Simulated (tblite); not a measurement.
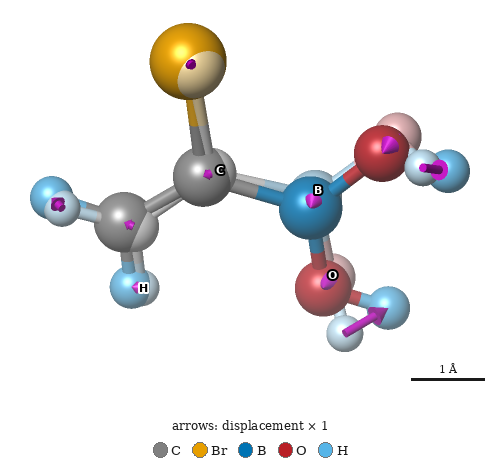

A relaxation of C₂H₄BBrO₂. The starting structure is drawn faded, the final one solid; purple arrows show the displacements, at their true length. The two geometries are superimposed by the best rigid fit.

The picture is a ball-and-stick view, seen at a tilt.

These are results of GFN2-xTB geometry optimisation, gas phase in tblite 0.8.0, not measurements. 

> What happened in the run?

After 44 geometry steps the energy has fallen by 138.2 kJ/mol. The atom that moves furthest after the best rigid fit is an H atom (0.78 Å). By element the largest moves are H 0.78 Å, O 0.50 Å, B 0.31 Å, C 0.14 Å, Br 0.12 Å. Near-neighbour distances that change, for instance: B–O 1.463 → 1.346 Å, H–O 0.995 → 0.958 Å, C–C 1.348 → 1.325 Å, C–H 1.086 → 1.078 Å. Bond angles that change, for instance: B–O–H 104.6° → 119.4°, B–O–H 104.1° → 117.6°, O–B–O 118.9° → 125.3°. Among other motions, groups turn about B–O by about 90°, B–O by about 90°. Cost: 0.21 s on 1 thread of Arm Neoverse V1, with other jobs on the host.
